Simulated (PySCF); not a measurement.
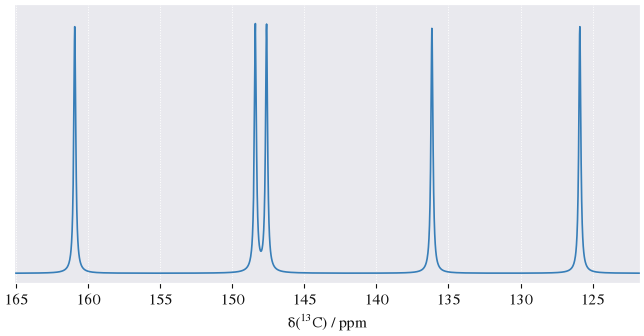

GIAO shifts, PBE0/pcSseg-1 (IEF-PCM methanol) with PySCF, at a PBE0-D3(BJ)/def2-SVP geometry (no frequency check), against TMS for ¹³C computed at the same level. fully decoupled, line heights follow the number of nuclei, widths are arbitrary (no quadrupolar broadening); values of one conformer, averaged over methyl-type rotors and exact or near symmetry; other conformers aren't averaged in.

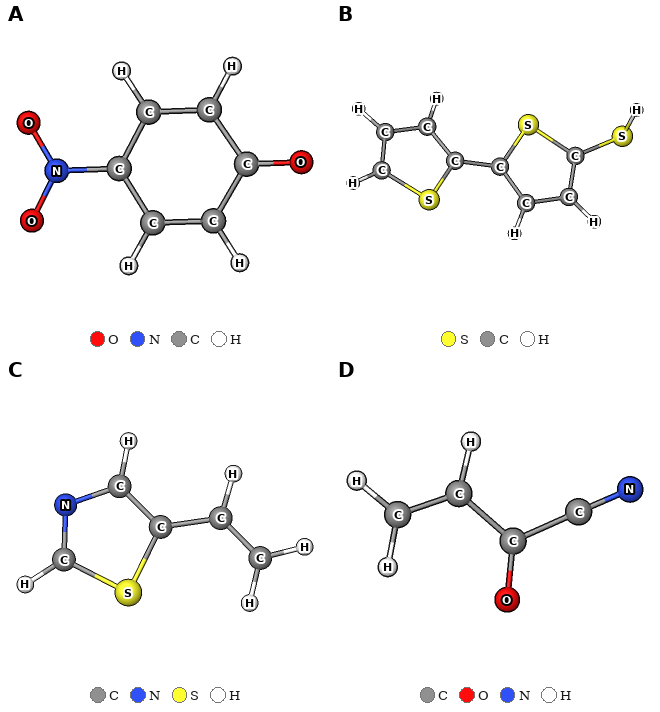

Which structure fits the spectrum? The candidates are drawn in the second picture. Charge and spin: A −1 singlet; B neutral singlet; C neutral singlet; D neutral singlet.

Structure C, C₅H₅NS, SMILES C=Cc1cncs1. Its ¹³C signals: 160.9 (1 C), 148.4 (1 C), 147.6 (1 C), 136.1 (1 C), 125.9 (1 C) ppm.

Time and hardware: 4 timed runs behind this (PBE0/pcSseg-1 NMR shielding; inputs of 9 to 17 atoms) took 7.3 to 50 s of wall time each, on one thread of Arm Neoverse V1 or Arm Neoverse V2. The hosts were shared with other jobs.
